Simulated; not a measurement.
**Te2Mo sheet: relaxing the atoms and single point**

Aim: for Te2Mo sheet, 2 runs in a chain (relaxing the atoms and single point).

Method: DFT PBEsol, scalar-relativistic, plane waves, PAW, and further levels as typed in the inputs.

### 1 The structure to begin with

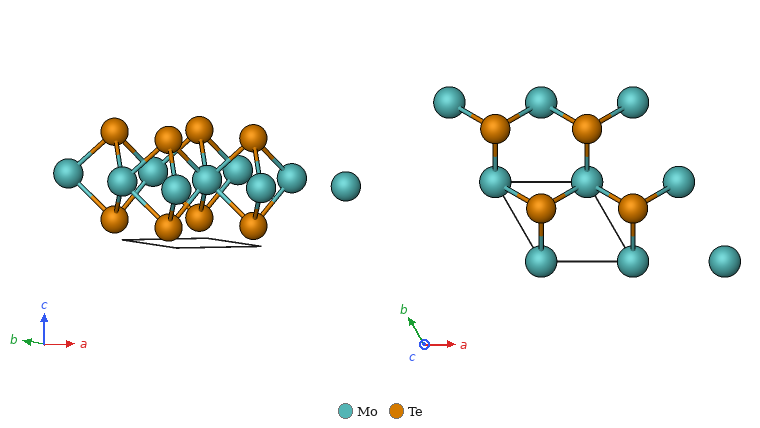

The starting structure, seen from the side (left, normal up) and from above (right) (molybdenum teal, tellurium orange). 2×2×1 cells are drawn. Atoms on the faces are drawn again on the opposite ones.

Coordinates:

```xyz
3
Lattice="3.5182 0.0000 0.0000 -1.7591 3.0469 0.0000 0.0000 0.0000 18.0000" Properties=species:S:1:pos:R:3 pbc="T T T"
Mo    0.0000    0.0000    9.0000
Te    0.0000    2.0312   10.8100
Te    0.0000    2.0312    7.1900
```

### 2 Relaxing the atoms: Te2Mo sheet, no spin

Input file input.yaml:

```yaml
crystal:
  lattice:
    - [3.5182, 0.0, 0.0]
    - [-1.7591, 3.0468505756, 0.0]
    - [0.0, 0.0, 18.0]
  atoms:
    - { symbol: Mo, position: [0.0, 0.0, 0.5] }
    - { symbol: Te, position: [0.333333, 0.666667, 0.600556] }
    - { symbol: Te, position: [0.333333, 0.666667, 0.399444] }
scf:
  occupations: { method: gaussian, width: 0.05 }
output:
  forces: true
  stress: false
hamiltonian:
  xc: pbesol
kpoints:
  mp_grid: { grid: [12, 12, 1] }
relax:
  f_tol: 0.003
```

Run with:

```bash
dft run input.yaml --threads 8 --pin off --max-ram 20480MiB --backend cpu --events-out ev --progress --plain --runs-dir out
```

The log of the run, shortened:

```text
Warning: the atoms were moved onto the symmetric positions of the space group found under crystal.symmetry.tolerance 1.0e-5 (fractional; no operation is sought that the atoms, as they stand in a round, miss by more than twice it, and no atom is moved by as much as it), and the run uses [...]
Warning: RAYON_NUM_THREADS=8 ignored (pool sized by the plan → 8); use --threads N
[...]
Pseudopotentials: kind: paw
Pseudopotential: Mo, paw, valence charge 14, recommended cutoff 420 eV (normal), Mo.paw
Pseudopotential: Te, paw, valence charge 16, recommended cutoff 420 eV (normal), Te.paw
Functional definition: PBEsol
[...]
Crystal: 3 atoms, lattice volume = 192.950 Å³
Basis set: ecut = 420 eV, 3763 PW (Γ), exchange–correlation on 48×48×250 points (8 copies of the dense FFT grid, shifted against one another)
Bands: 28, of which v1, the nominal top of the filled ones, is band 23 counted from 1 (22 counted from 0)
Symmetry: 12 space group operations
Space group: P-6m2 (ITA 187), of the structure as read, at distance tolerance 5.8e-5 Å
k-points: 19 of 144 (time reversal used)
[...]
SCF iter   1: F=—  HF=-18701.264898 eV  |F-HF|=—  |Δ(HF+E_count)|=         —  Δρ=3.56e-3  dr2=1.31e-2  ethr=1.77e-3  ⟨swp⟩=9.4  Hψ=2733  notcnv=0
[...]
relax step   1: F+E_penalty+E_count = -18701.26812395 eV  Δ(F+E_penalty+E_count) = +0.000e0 eV  max|allowed force component| = 2.343e-1 eV/Å  Δτ_max = 0.0000 Å  (7 SCF iters, dr2 threshold 2.25e-7 eV, accepted)
[...]
relax step   4: F+E_penalty+E_count = -18701.27215123 eV  Δ(F+E_penalty+E_count) = -1.898e-5 eV  max|allowed force component| = 4.897e-3 eV/Å  Δτ_max = 0.0016 Å  (5 SCF iters, accepted)
[...]
relax step   5: F+E_penalty+E_count = -18701.27215294 eV  Δ(F+E_penalty+E_count) = -1.708e-6 eV  max|allowed force component| = 1.351e-5 eV/Å  Δτ_max = 0.0003 Å  (4 SCF iters, accepted)
SCF converged after 4 iterations
Free energy (F): -18701.272153 eV
[...]
E sigma→0 (E₀):  -18701.272153 eV
Fermi energy:    2.257415 eV
[...]
--- Forces (eV/Å), atoms counted from 1 ---
  atom   1  Mo     0.00000000     0.00000000     0.00000000
  atom   2  Te    -0.00000000    -0.00000000     0.00001351
  atom   3  Te    -0.00000000    -0.00000000    -0.00001351
[...]
--- Relaxed structure (5 steps of the walk, 4 accepted, 0 SCFs on fresh bases) ---
  F+E_penalty+E_count = -18701.27215294 eV   max|allowed force component| = 1.351e-5 eV/Å
  atoms:
    - { symbol: Mo, position: [3.700745180069162e-17, 3.289547741868642e-17, 0.5] }
    - { symbol: Te, position: [0.3333333333333335, 0.6666666666666669, 0.5996087768110544] }
    - { symbol: Te, position: [0.3333333333333335, 0.6666666666666669, 0.40039122318894566] }
```

It took 2.6 s on 8 threads of Intel Xeon 6975P-C (Granite Rapids), shared host; peak memory 0.64 GiB.

Relaxation path:

| step | E - E(step 1) (eV/cell) | largest force component (eV/Å) |
| --- | --- | --- |
| 1 | 0.0000 | 0.2343 |
| 2 | 0.0279 | 0.6995 |
| 3 | -0.0040 | 0.0171 |
| 4 | -0.0040 | 0.0049 |
| 5 | -0.0040 | 0.0000 |

Step 1 is the start. Step 2 was tried and not accepted.

### 3 Single point: HSE06 with spin-orbit coupling, mesh 9×9×1

It takes the final geometry of step 2.

Input file input.yaml:

```yaml
crystal:
  lattice:
    - [3.5182, 0.0, 0.0]
    - [-1.7591, 3.0468505756, 0.0]
    - [0.0, 0.0, 18.0]
  atoms:
    - { symbol: Mo, position: [0.0, 0.0, 0.5] }
    - { symbol: Te, position: [0.3333333333, 0.6666666667, 0.5996087768] }
    - { symbol: Te, position: [0.3333333333, 0.6666666667, 0.4003912232] }
scf:
  occupations: { method: gaussian, width: 0.03 }
output:
  eigenstates:
    kpoints:
      - [0.0, 0.0, 0.0]
      - [0.02, 0.02, 0.0]
      - [0.04, 0.04, 0.0]
      - [0.06, 0.06, 0.0]
      - [0.08, 0.08, 0.0]
      - [0.1, 0.1, 0.0]
      - [0.12, 0.12, 0.0]
      - [0.14, 0.14, 0.0]
      - [0.16, 0.16, 0.0]
      - [0.18, 0.18, 0.0]
      - [0.2, 0.2, 0.0]
      - [0.22, 0.22, 0.0]
      - [0.24, 0.24, 0.0]
      - [0.26, 0.26, 0.0]
      - [0.28, 0.28, 0.0]
      - [0.3, 0.3, 0.0]
      - [0.32, 0.32, 0.0]
      - [0.34, 0.34, 0.0]
      - [0.36, 0.36, 0.0]
      - [0.38, 0.38, 0.0]
      - [0.4, 0.4, 0.0]
      - [0.42, 0.42, 0.0]
      - [0.44, 0.44, 0.0]
      - [0.46, 0.46, 0.0]
      - [0.48, 0.48, 0.0]
      - [0.5, 0.5, 0.0]
      - [0.323333, 0.323333, 0.0]
      - [0.325333, 0.325333, 0.0]
      - [0.327333, 0.327333, 0.0]
      - [0.329333, 0.329333, 0.0]
      - [0.331333, 0.331333, 0.0]
      - [0.333333, 0.333333, 0.0]
      - [0.335333, 0.335333, 0.0]
      - [0.337333, 0.337333, 0.0]
      - [0.339333, 0.339333, 0.0]
      - [0.341333, 0.341333, 0.0]
      - [0.343333, 0.343333, 0.0]
      - [0.336833, 0.329833, 0.0]
      - [0.340333, 0.326333, 0.0]
      - [0.343833, 0.322833, 0.0]
      - [0.347333, 0.319333, 0.0]
      - [0.350833, 0.315833, 0.0]
      - [0.01, 0.01, 0.0]
      - [0.03, 0.03, 0.0]
      - [0.05, 0.05, 0.0]
      - [0.01, 0.0, 0.0]
      - [0.02, 0.0, 0.0]
      - [0.03, 0.0, 0.0]
      - [0.04, 0.0, 0.0]
      - [0.05, 0.0, 0.0]
      - [0.06, 0.0, 0.0]
      - [0.07, 0.0, 0.0]
hamiltonian:
  xc: hse06
kpoints:
  mp_grid: { grid: [9, 9, 1] }
magnetization:
  noncollinear: true
  spin_orbit: true
```

Run with:

```bash
dft run input.yaml --threads 8 --pin off --max-ram 20480MiB --backend cpu --events-out ev --progress --plain --runs-dir out
```

The log of the run, shortened:

```text
Warning: RAYON_NUM_THREADS=8 ignored (pool sized by the plan → 8); use --threads N
[...]
Pseudopotentials: kind: paw_fr
Pseudopotential: Mo, paw_fr, valence charge 14, recommended cutoff 420 eV (normal), Mo.paw#standard-fr
Pseudopotential: Te, paw_fr, valence charge 16, recommended cutoff 420 eV (normal), Te.paw#standard-fr
Functional definition: HSE06
[...]
non-collinear run that drives no moment, with spin-orbit: no starting moment large enough to seed its density (crystal.atoms[].spin), no starting occupations that ask for one, no magnetisation constraint and no magnetic field, so the semilocal B_xc is pinned to zero
Crystal: 3 atoms, lattice volume = 192.950 Å³
Basis set: ecut = 420 eV, 3763 PW (Γ)
Bands: 56, of which v1, the nominal top of the filled ones, is band 46 counted from 1 (45 counted from 0)
Symmetry: 12 space group operations + 12 with time reversal
[...]
Frozen-core exchange: fock
[...]
SCF iter   4: F=-18922.364291 eV  HF=-18922.364291 eV  |F-HF|=3.90e-9  |Δ(HF+E_count)|=   8.75e-8  Δρ=1.51e-6  dr2=2.20e-8  dr2_m=0.00e0 (ungated)  ethr=1.02e-11  |M|=0.00e0 ∫|m|=0.00e0 μB  |m|>n=0.0e0 m-floor=0.0e0 τ_xc=0.0e0  ⟨swp⟩=4.5  Hψ=3128  notcnv=0  defer=12
[...]
hybrid outer 2: dexx = +9.314e-7 eV, tail = 6.13e-8 eV, Δε = 1.69e-3 eV (about 9.08e-5 eV left of the loop's levels)
NSCF: frozen V_eff on 52 k-points
hybrid SCF converged: 2 outer / 11 inner (+6 warm-up), last move |dexx| = 9.31e-7 eV, tail = 6.13e-8 eV
Magnetization: |M| = 0.0000 μB,  M = (+0.0000, +0.0000, +0.0000) μB
Absolute magnetization: 0.0000 μB (∫|m|)
  site 0: m = (+0.0000, +0.0000, +0.0000) μB, |m| = 0.0000 μB  (R = 1.12 Å)
  site 1: m = (+0.0000, +0.0000, +0.0000) μB, |m| = 0.0000 μB  (R = 1.12 Å)
  site 2: m = (+0.0000, +0.0000, +0.0000) μB, |m| = 0.0000 μB  (R = 1.12 Å)
Free energy (F): -18922.364291 eV
Frozen-core exchange: fock
[...]
E sigma→0 (E₀):  -18922.364291 eV
Fermi energy:    2.332918 eV
[...]
--- Band table (eV; the first three rows and the last of 12) ---
[...]
```

It took 16 min on 8 threads of Intel Xeon 6975P-C (Granite Rapids), shared host; peak memory 10 GiB.

### 4 Summary of results

```
step                           level   k mesh  energy (eV)  gap on the mesh (eV)    time
   2                          PBEsol  12×12×1   -18701.272                   n/a   2.6 s
   3  HSE06 with spin-orbit coupling    9×9×1   -18922.364                  1.34  16 min
```

Totals of different systems or levels have different zeros; only balanced differences at one level mean anything.

The rows set the runs side by side; convergence of the settings was not tested in this session.
